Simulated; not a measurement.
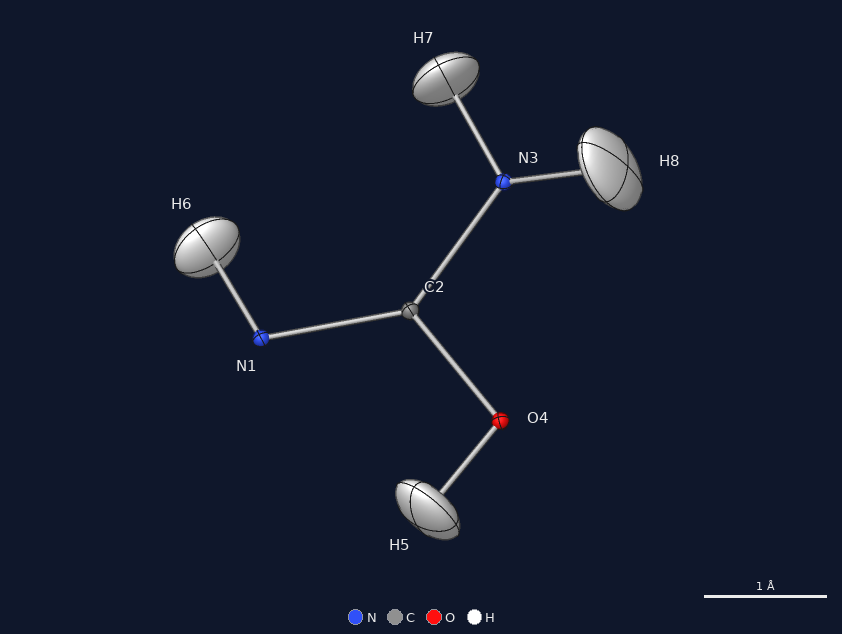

Displacement ellipsoids at the 50 % level, enlarged 1.5 times, from the internal vibrations of the free molecule (harmonic, no overall translation or rotation; no half-axis is drawn under 0.075 Å). Vibrations computed with RKS PBE0-D4/def2-TZVP. Temperature: 298 K.

List U_eq and the three principal root-mean-square amplitudes for each kind of atom.

| atom | U_eq (Å²) | rms amplitudes (Å) |
| --- | --- | --- |
| N1 | 0.00074 | 0.019, 0.030, 0.031 |
| C2 | 0.0012 | 0.030, 0.031, 0.040 |
| N3 | 0.00087 | 0.025, 0.029, 0.034 |
| O4 | 0.00070 | 0.019, 0.027, 0.032 |
| H5 | 0.0183 | 0.070, 0.126, 0.185 |
| H6 | 0.0153 | 0.072, 0.131, 0.153 |
| H7 | 0.0233 | 0.071, 0.129, 0.220 |
| H8 | 0.0227 | 0.071, 0.130, 0.215 |

Run time: the PBE0-D4/def2-TZVP vibrational analysis behind this (8 atoms in its input) took 42 s of wall time on 4 threads (processor not recorded). The program was a development build.
